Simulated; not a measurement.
**Two runs on P2**

System: P2, SMILES P#P.
Method of run A: RKS PBE-D4/def2-TZVPPD.

The geometry comes from this level: PBE0-D4/def2-TZVPPD. Text and figures count atoms from 1; the logs count them from 0 in places.

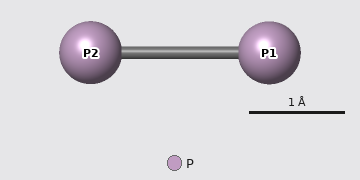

The input geometry (ball-and-stick view, seen at a tilt; atoms are numbered from 1 in the order of the input). Bond lengths as drawn: P–P 1.88 Å.

## Input file, run A
```yaml
crystal:
  periodic: [false, false, false]
  atoms:
    - { symbol: P, position_ang: [0.0, 0.0, 0.02002934] }
    - { symbol: P, position_ang: [0.0, 0.0, 1.90092066] }
basis:
  gaussian: { orbitals: def2-TZVPPD.json }
hamiltonian:
  xc: pbe
  dispersion: d4
```

Command:
```bash
dft run input.yaml --threads 4 --pin off --max-ram 10240MiB --backend cpu --events-out ev --progress --plain --runs-dir out
```

Hardware: 4 threads of Intel Xeon @ 2.50GHz (Skylake/Cascade Lake), 32 GiB of memory available, shared host.

## Output (run A)
```
Engine: dft, x86_64-unknown-linux-gnu
Functional definition: PBE
  parameter kappa = 0.804
  parameter beta = 0.06672455060314922
  exchange = pbe_x(kappa = kappa, mu = beta*pi^2/3)
  correlation = pbe_c(beta = beta)
632 factors; their error is unknown
mean field evaluation 1: about -18567.4622 eV, gradient 2.4e1 eV
mean field evaluation 2: about -18566.6644 eV, gradient 3.0e1 eV
mean field evaluation 4: about -18569.0869 eV, gradient 2.5e-1 eV
mean field evaluation 8: about -18569.0664 eV, gradient 1.7e-3 eV
mean field -18569.06637742 eV, -682.4006028049 hartree, gradient 3.9e-5 eV, S^2 0.000000; 0 other end points of the search recorded, 0 dependent functions left out
reference -18569.06640437 eV, -682.4006037952 hartree; 15, 15 occupied and 81, 81 virtual orbitals, 632 factors
Total energy: -18569.11400731 eV, -682.4023531711 hartree
```

The input of run B differs as follows (lines with − go, lines with + come):
```diff
-  xc: pbe
+  xc: { name: B3LYP }
```

Predict how the results change.

The total energies belong to different methods, so their difference says nothing on which is more stable or more accurate. The functional changes from PBE to B3LYP.

## Output (run B)
```
Engine: dft, x86_64-unknown-linux-gnu
Functional definition: B3LYP
  parameter a0 = 0.2
  parameter ax = 0.72
  parameter ac = 0.81
  exchange = (1 - a0 - ax)*slater_x + ax*b88_x + a0*exact_x
  correlation = (1 - ac)*vwn_rpa_c + ac*lyp_c
670 factors; their error is unknown
mean field evaluation 1: about -18577.4585 eV, gradient 1.9e1 eV
mean field evaluation 2: about -18577.5199 eV, gradient 2.0e1 eV
mean field evaluation 4: about -18578.4544 eV, gradient 1.2e-1 eV
mean field evaluation 8: about -18578.4865 eV, gradient 5.4e-3 eV
mean field -18578.48652172 eV, -682.7467867227 hartree, gradient 2.8e-5 eV, S^2 0.000000; 0 other end points of the search recorded, 0 dependent functions left out
reference -18578.48669025 eV, -682.7467929159 hartree; 15, 15 occupied and 81, 81 virtual orbitals, 670 factors
Total energy: -18578.56672452 eV, -682.7497341213 hartree
```

## The two runs side by side

| quantity | run A | run B |
| --- | --- | --- |
| outcome | converged | converged |
| total energy (hartree) | −682.402353 | −682.749734 |
| basis functions | 96 | 96 |

Of two timed runs behind this (inputs of 2 atoms), the shorter needed 0.45 s of wall time and the longer 2.6 s, on 4 threads of Intel Xeon Platinum 8175M (Skylake/Cascade Lake). Among them: PBE-D4/def2-TZVPPD single point, 2.6 s. The machines were shared, so the times are rough. The program was a development build.
